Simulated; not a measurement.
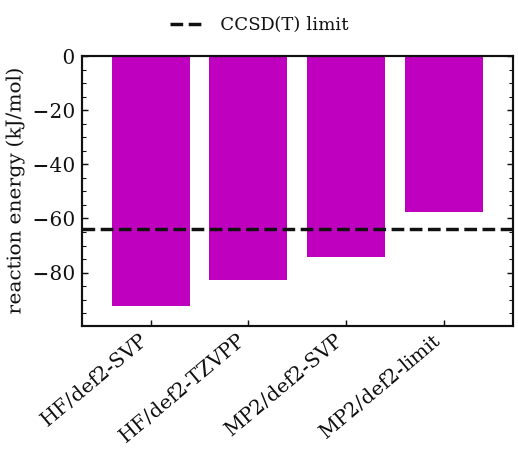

Electronic reaction energy of BHSBrCl (SB(Cl)Br) + SiH₄O (O[SiH3]) → BSiH₃OBrCl ([SiH3]OB(Cl)Br) + H₂S (S) (SMILES in brackets) at several levels (functionals in def2-TZVPP unless a basis is named), isolated molecules at PBE0-D4 triple-zeta geometries, minima by their frequencies, no zero-point or thermal terms. The line is frozen-core CCSD(T) at the basis limit (MP2 extrapolated from triple and quadruple zeta, plus CCSD(T) less MP2 in a smaller set). The distance of HF/def2-SVP and MP2/def2-SVP to the limit includes basis error.

What range do the values span, the line included?

Answer. From −92.3 kJ/mol (HF/def2-SVP) to −57.7 kJ/mol (MP2/def2-limit).

Give the values.

Answer.
```tsv
level	kJ/mol	less CCSD(T) limit
HF/def2-SVP	−92.3	−28.2
HF/def2-TZVPP	−82.7	−18.6
MP2/def2-SVP	−74.1	−10.0
MP2/def2-limit	−57.7	6.4
CCSD(T) limit	−64.1	0.0
```

Known limits of this run: no scalar relativity up to krypton; outer-core shells are correlated without core-valence functions, which makes the correlated values less sure; one conformer of each flexible molecule.
